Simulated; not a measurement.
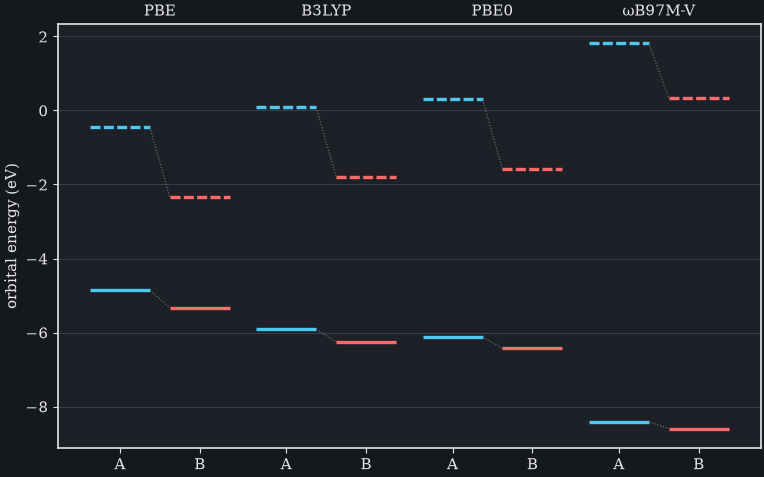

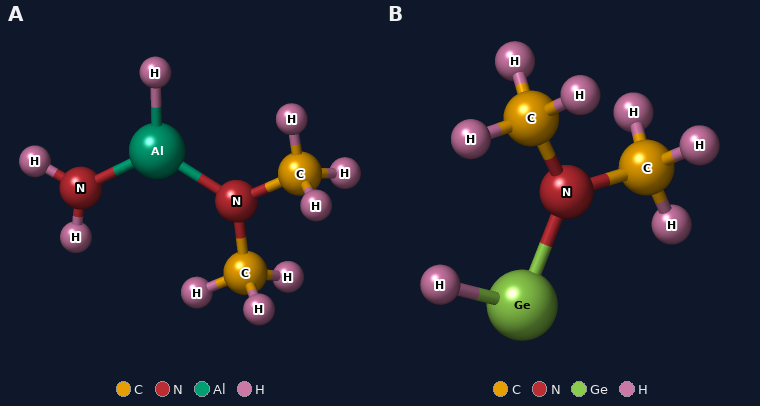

One change: A, C₂H₉AlN₂ (SMILES C[N](C)[AlH][NH2]), becomes B, C₂H₇GeN (SMILES C[N](C)[GeH]). AlNH₃ (bound through Al) on N is replaced by GeH. HOMO (solid) and LUMO (dashed) computed in def2-TZVPP at PBE0-D4/def2-TZVP geometries, both minima by their frequencies, gas phase. Empty levels above zero depend strongly on the basis.

**What does the change do to HOMO and LUMO?**

PBE: the HOMO falls by 0.48 eV, the LUMO falls by 1.89 eV, and the separation goes from 4.41 to 2.99 eV. B3LYP: the HOMO falls by 0.34 eV, the LUMO falls by 1.88 eV, and the separation goes from 6.00 to 4.46 eV. PBE0: the HOMO falls by 0.30 eV, the LUMO falls by 1.88 eV, and the separation goes from 6.42 to 4.84 eV. ωB97M-V: the HOMO falls by 0.18 eV, the LUMO falls by 1.49 eV, and the separation goes from 10.23 to 8.93 eV.

**Do the functionals agree on the effect?**

They agree on the direction for both levels; the HOMO shift lies between −0.48 and −0.18 eV and the LUMO shift between −1.89 and −1.49 eV, while the separations themselves differ by up to 5.9 eV between functionals.

Known limits of this run: one conformer of each flexible molecule.
